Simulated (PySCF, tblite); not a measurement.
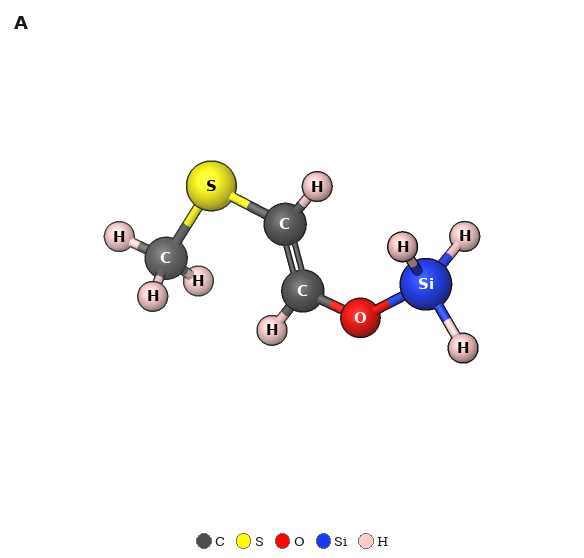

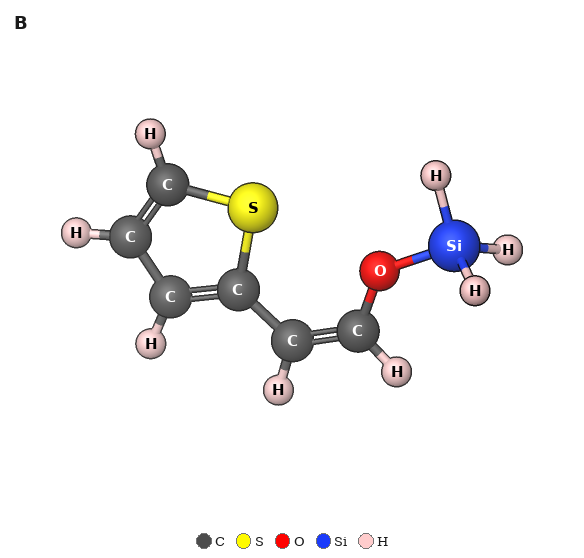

Two related species, optimised with GFN2-xTB; properties computed with PySCF 2.14.0. Both: charge 0, singlet.

What are A and B?

A is C3H8OSSi (CS/C=C/O[SiH3]), B is C6H8OSSi ([SiH3]O/C=C\c1cccs1).

Compare them. With PBE0/pcSseg-1: dipole moment (D), HOMO–LUMO gap (eV), HOMO energy (Kohn–Sham orbital) (eV), shielding of Si (ppm), Hirshfeld charge of Si (e), IAO charge of Si (e). With GFN2-xTB: mean Si–H length (Å), mean Si–O length (Å).

```csv
quantity,A,B
dipole moment (D),0.74,1.54
HOMO–LUMO gap (eV),6.10,5.01
HOMO energy (Kohn–Sham orbital) (eV),−5.81,−5.81
shielding of Si (ppm),393.5,387.1
Hirshfeld charge of Si (e),0.39,0.40
IAO charge of Si (e),0.87,0.88
mean Si–H length (Å),1.461,1.460
mean Si–O length (Å),1.628,1.630
```

Each is one conformer, and GFN2-xTB frequency runs at these geometries show minima.

The geometry is semi-empirical. Around Si such bond lengths and angles can be off by a tenth of an ångström or more and by several degrees, and values that hang on the shape move with them.

Wall time of the runs with 14 to 17 atoms in the input: PBE0/pcSseg-1 NMR shielding in PySCF (2 runs), 34 to 85 s each. They ran on one thread of Arm Neoverse N1. The times give a sense of scale. The hosts were shared with other jobs, which can slow a run.
